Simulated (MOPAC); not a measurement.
Run report: SnHOF, energy and gradient calculation

SnHOF, computed with PM6-D3, closed shell, dispersion D3, COSMO solvent water (MOPAC 23.2.5).

The geometry comes from this level: GFN2-xTB.

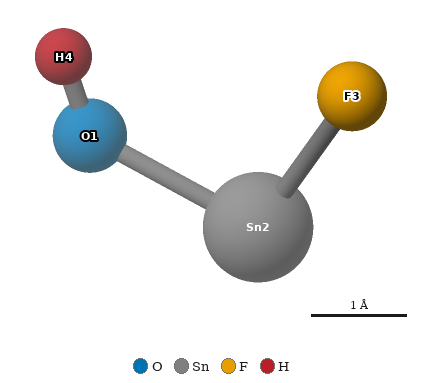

**Figure 1.** The structure (ball-and-stick view, seen at a tilt; atoms are numbered from 1 in the order of the input). Sticks mark near contacts. Bond lengths as drawn: F–Sn 2.08 Å, H–O 0.96 Å and O–Sn 2.02 Å.

The input (fhosn.mop)
```
PM6-D3 1SCF GRADIENTS EPS=78.4 DISP RSOLV=3.0 THREADS=1 AUX(PRECISION=6)
FHOSn gradient
[OH][Sn][F]
O     -0.978760 1     0.328570 1    -0.531280 1
Sn    -0.088130 1    -1.234360 1     0.387510 1
F      1.721100 1    -0.306850 1     0.841040 1
H     -0.654220 1     1.212640 1    -0.697260 1
```

Launch command:
```bash
mopac fhosn.mop
```

What the program printed
```
MOPAC v23.2.5
PM6-D3 CALCULATION RESULTS

 *  PM6-D3     - CORRECT DISPERSION USING D3 METHOD
 *  EPS=78.4   - USE COSMO IMPLICIT SOLVATION MODEL
 *  RSOLV=  3.000
 *  1SCF       - DO 1 SCF AND THEN STOP
 *  THREADS=1  - MULTI-THREADING NOT USED
 *  AUX        - OUTPUT AUXILIARY INFORMATION
 *  GRADIENTS  - ALL GRADIENTS TO BE PRINTED
 *  DISP       - PRINT DISPERSION AND HYDROGEN BOND ENERGIES
PM6-D3 1SCF GRADIENTS EPS=78.4 DISP RSOLV=3.0 THREADS=1 AUX(PRECISION=6)
 FHOSn gradient
 [OH][Sn][F]
   ATOM   CHEMICAL          X               Y               Z
  NUMBER   SYMBOL      (ANGSTROMS)     (ANGSTROMS)     (ANGSTROMS)

     1       O         -0.97876000  *   0.32857000  *  -0.53128000  *
     2      Sn         -0.08813000  *  -1.23436000  *   0.38751000  *
     3       F          1.72110000  *  -0.30685000  *   0.84104000  *
     4       H         -0.65422000  *   1.21264000  *  -0.69726000  *

          CARTESIAN COORDINATES

    NO.       ATOM           X           Y           Z

     1         O         -0.9788      0.3286     -0.5313
     2        Sn         -0.0881     -1.2344      0.3875
     3         F          1.7211     -0.3069      0.8410
     4         H         -0.6542      1.2126     -0.6973

           Empirical Formula: H O Sn F  =     4 atoms

      MOLECULAR POINT GROUP   :   Cs

      RHF CALCULATION, NO. OF DOUBLY OCCUPIED LEVELS = 9

 -------------------------------------------------------------------------------
 PM6-D3 1SCF GRADIENTS EPS=78.4 DISP RSOLV=3.0 THREADS=1 AUX(PRECISION=6)
 FHOSn gradient
 [OH][Sn][F]

     1SCF WAS SPECIFIED, SO BFGS WAS NOT USED
     SCF FIELD WAS ACHIEVED

                              PM6-D3 CALCULATION

          FINAL HEAT OF FORMATION =       -111.00639 KCAL/MOL =    -464.45075 KJ/MOL

          TOTAL ENERGY            =     -19635.33497 KCAL/MOL = ELECTRONIC ENERGY + CORE-CORE REPULSION + SOLVATION ENERGY
          ENERGY OF ATOMS         =      19524.51927 KCAL/MOL
                              SUM =       -110.81569 KCAL/MOL
          DISPERSION ENERGY       =         -0.16620 KCAL/MOL
          H-BOND ENERGY           =         -0.02450 KCAL/MOL
                              SUM =       -111.00639 KCAL/MOL = FINAL HEAT OF FORMATION

          VAN DER WAALS AREA      =        108.48 SQUARE ANGSTROMS

          TOTAL ENERGY            =       -851.46871 EV
          ELECTRONIC ENERGY       =       -577.10510 EV
          CORE-CORE REPULSION     =       -274.36361 EV

          DIELECTRIC ENERGY       =         -0.67984 EV
          COSMO AREA              =        108.48 SQUARE ANGSTROMS
          COSMO VOLUME            =         94.97 CUBIC ANGSTROMS

          GRADIENT NORM           =         34.13629          =       17.06814 PER ATOM
          IONIZATION POTENTIAL    =          9.079251 EV
          HOMO LUMO ENERGIES (EV) =         -9.079 -0.524
          NO. OF FILLED LEVELS    =          9
          MOLECULAR WEIGHT        =        154.6957         POINT GROUP:  Cs

          MOLECULAR DIMENSIONS (Angstroms)

            Atom       Atom       Distance
            H     4    F     3     3.21207
           Sn     2    H     4     1.75870
           Sn     2    O     1     0.00010

          SCF CALCULATIONS        =          2

          WALL-CLOCK TIME         =      0.016 SECONDS
          COMPUTATION TIME        =      0.015 SECONDS

          LARGEST ATOMIC GRADIENTS

          Atom     Label                     Cartesian Gradients           Cartesian Coordinates       |Gradient|
                                           X          Y          Z        X          Y          Z

             2      Sn                  -4.944    -23.378      5.927   -0.08813   -1.23436    0.38751     24.619
             4       H                  -3.817     14.025     -6.437   -0.65422    1.21264   -0.69726     15.897
             3       F                  14.090      4.418      4.472    1.72110   -0.30685    0.84104     15.428
             1       O                  -5.329      4.935     -3.962   -0.97876    0.32857   -0.53128      8.273

       FINAL  POINT  AND  DERIVATIVES

   PARAMETER     ATOM    TYPE            VALUE        GRADIENT
      1          1  O    CARTESIAN X    -0.978760     -5.328584  KCAL/ANGSTROM
      2          1  O    CARTESIAN Y     0.328570      4.934887  KCAL/ANGSTROM
      3          1  O    CARTESIAN Z    -0.531280     -3.962157  KCAL/ANGSTROM
      4          2 Sn    CARTESIAN X    -0.088130     -4.943786  KCAL/ANGSTROM
      5          2 Sn    CARTESIAN Y    -1.234360    -23.377797  KCAL/ANGSTROM
      6          2 Sn    CARTESIAN Z     0.387510      5.927073  KCAL/ANGSTROM
      7          3  F    CARTESIAN X     1.721100     14.089578  KCAL/ANGSTROM
      8          3  F    CARTESIAN Y    -0.306850      4.417693  KCAL/ANGSTROM
      9          3  F    CARTESIAN Z     0.841040      4.472241  KCAL/ANGSTROM
     10          4  H    CARTESIAN X    -0.654220     -3.817209  KCAL/ANGSTROM
     11          4  H    CARTESIAN Y     1.212640     14.025217  KCAL/ANGSTROM
     12          4  H    CARTESIAN Z    -0.697260     -6.437157  KCAL/ANGSTROM

   ATOM   CHEMICAL          X               Y               Z
  NUMBER   SYMBOL      (ANGSTROMS)     (ANGSTROMS)     (ANGSTROMS)

     1       O         -0.97876000  *   0.32857000  *  -0.53128000  *
     2      Sn         -0.08813000  *  -1.23436000  *   0.38751000  *
     3       F          1.72110000  *  -0.30685000  *   0.84104000  *
     4       H         -0.65422000  *   1.21264000  *  -0.69726000  *

                             CARTESIAN COORDINATES

   1    O       -0.978760000     0.328570000    -0.531280000
   2   Sn       -0.088130000    -1.234360000     0.387510000
   3    F        1.721100000    -0.306850000     0.841040000
   4    H       -0.654220000     1.212640000    -0.697260000

           Empirical Formula: H O Sn F  =     4 atoms

      MOLECULAR POINT GROUP   :   Cs

                  EIGENVALUES
 -36.50362 -27.16190 -17.49447 -14.43181 -13.86238 -13.82822 -12.40140 -11.95509
  -9.07925  -0.52446   0.82440   1.20116   6.12989

              NET ATOMIC CHARGES AND DIPOLE CONTRIBUTIONS

  ATOM NO.   TYPE          CHARGE      No. of ELECS.   s-Pop       p-Pop
    1          O          -0.875394        6.8754     1.77285     5.10254
    2         Sn           1.195394        2.8046     1.87279     0.93181
    3          F          -0.678391        7.6784     1.98301     5.69538
    4          H           0.358391        0.6416     0.64161
 DIPOLE           X         Y         Z       TOTAL
 POINT-CHG.    -3.125    -5.382     0.518     6.245
 HYBRID         0.912     2.909    -0.627     3.112
 SUM           -2.213    -2.473    -0.109     3.320

          ATOMIC ORBITAL ELECTRON POPULATIONS

     Atom    s        px        py        pz
    1  O   1.77285   1.79290   1.44807   1.86157
    2 Sn   1.87279   0.28025   0.49039   0.16118
    3  F   1.98301   1.78558   1.94008   1.96972
    4  H   0.64161

 *                    *
 * JOB ENDED NORMALLY *
 *                    *

 TOTAL JOB TIME:             0.02 SECONDS

 == MOPAC DONE ==
```

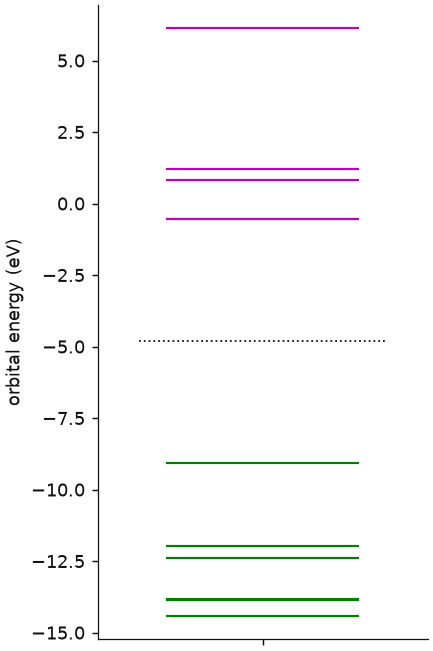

**Figure 2.** Orbital energies near the frontier; the dotted line parts filled from empty levels, and levels within 0.02 eV of each other stand side by side. Highest filled −9.08 eV, lowest empty −0.52 eV, 8.56 eV apart.

Key numbers

```tsv
quantity	value
outcome	converged
total energy	−31.290898 hartree
dispersion energy	−0.000265 hartree
heat of formation	−111.01 kcal/mol
basis functions	13
largest force	1.068 eV/Å
HOMO	−9.08 eV
LUMO	−0.52 eV
dipole moment	3.32 D
hardware	1 thread of Arm Neoverse N1, 98 GiB of memory available, shared host
peak memory	0.11 GiB
```

Remarks

MOPAC's energies along a path are heats of formation.
